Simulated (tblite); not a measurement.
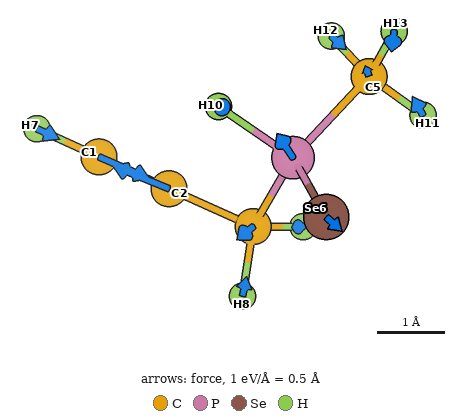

Starting geometry of C$_{4}$H$_{7}$PSe with the computed forces as blue arrows. A ball-and-stick model, seen at a tilt.

Computed with GFN2-xTB geometry optimisation, gas phase (tblite). 

> Is this structure relaxed? If not, where do the atoms go?

It isn't relaxed: the largest force vector, on a C atom, is 2.05 eV/Å. The final displacements have little in common with the starting forces (cosine between the two patterns 0.12). The energy falls by 7.60 kcal/mol in 111 geometry steps. The largest move after the best rigid fit is that of the Se atom, 1.05 Å. Largest moves by element: Se 1.05 Å, H 0.91 Å, C 0.56 Å, P 0.18 Å. Some distances before and after: C–H 1.117 → 1.089 Å, C–C 1.221 → 1.197 Å, C–H 1.071 → 1.049 Å, C–C 1.460 → 1.440 Å. Among the angles between lasting bonds that change: Se–P–H 100.4° → 116.0°, C–P–Se 119.7° → 114.4°, H–C–H 112.8° → 108.5°. Among other motions, groups turn about C–P by about 40°.

The GFN2-xTB geometry optimisation behind this (13 atoms in its input) took 0.62 s of wall time on one thread of Arm Neoverse V1, with a peak memory of 0.18 GiB. The host was shared with other jobs, which can slow a run.
